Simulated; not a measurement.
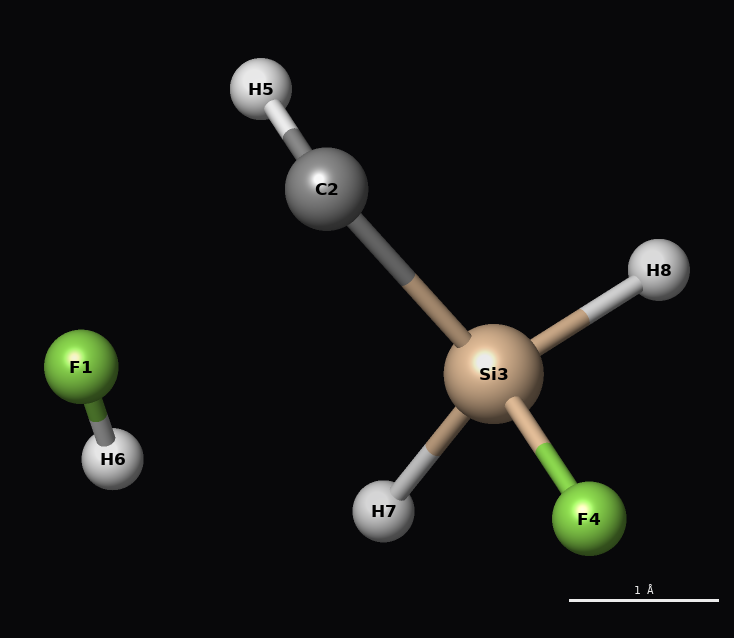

Numbered structure. The computed structure is the end point of a PBE0-D4/def2-TZVP optimisation. No frequency run is at hand to confirm it as a minimum.

> How are the neighbours of atom 3 arranged?

Si3 has 4 neighbours (C2 at 1.85, F4 at 1.60, H7 at 1.50, H8 at 1.49 Å); the arrangement is tetrahedral.

> What is the geometry at C2?

C2 has 2 neighbours (Si3 at 1.85, H5 at 1.10 Å); the arrangement is bent.

The PBE0-D4/def2-TZVP run behind this (8 atoms in its input) took 92 s on 2 threads of Arm Neoverse N1. The host was shared, and the program was a development build.
